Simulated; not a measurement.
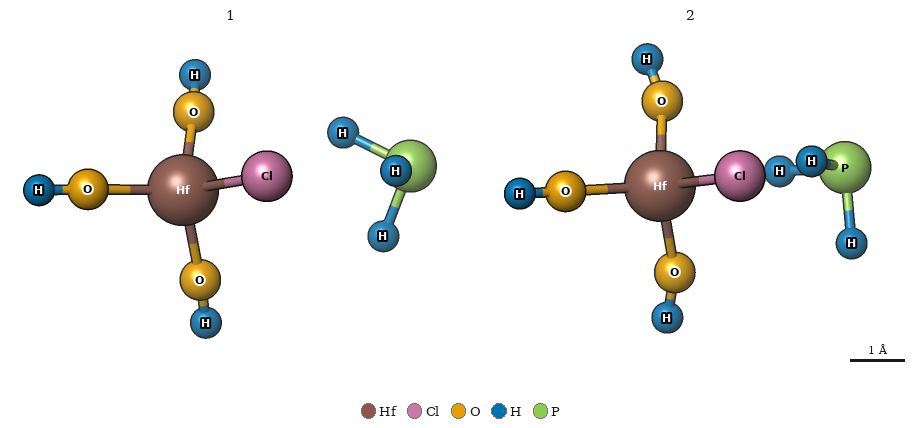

Two geometries of HfPH$_{6}$O$_{3}$Cl, drawn at one scale. One is the start of a relaxation, the other its converged end. Style: ball-and-stick. Shown at a tilt.

The calculation used RKS B3LYP/def2-SVP. Settings: no spin polarisation; force threshold 0.03 eV/Å; at most 50 steps.

Which one is relaxed?

Answer. Structure 1 is the relaxed one. The run was meant to prepare an end point of a later path (reaction) calculation, from a guessed geometry; whether the relaxed structure still is that end point isn't judged here. The energy falls by 0.198 eV in 18 accepted moves (19 points after the start). Largest force component: 0.84 eV/Å at the start, 0.019 eV/Å at the end. The line search rejected the trial step at point 14 of the run, counted from 0. The forces were under the threshold at step 13 (counted from 0), but the run went on from there. An H atom moves most after the best rigid fit: 0.88 Å. Largest moves by element: H 0.88 Å, P 0.52 Å, O 0.41 Å, Hf 0.36 Å, Cl 0.25 Å. Near-neighbour distances that change, for instance: H–Hf 2.883 → 4.024 Å, H–Hf 3.161 → 3.819 Å, Cl–Hf 2.490 → 2.403 Å, Hf–O 1.916 → 1.925 Å. Bond angles that change, for instance: Hf–O–H 161.5° → 174.3°, Hf–O–H 162.6° → 174.2°, Cl–Hf–O 104.4° → 108.4°.

Limits of the set-up: the start holds two separate molecules, 2.6 Å apart at their closest, whose relative position is a soft coordinate and is computed without a dispersion correction.

Cost: the B3LYP/def2-SVP relaxation behind this (12 atoms in its input) needed 65 s (wall time) on 4 threads of Arm Neoverse V1, with a peak memory of 0.43 GiB. Command: `dft run input.yaml --threads 4 --pin off --max-ram 5120MiB --backend cpu --events-out ev --progress --plain --runs-dir out`. The host was shared with other jobs. The program was a development build.
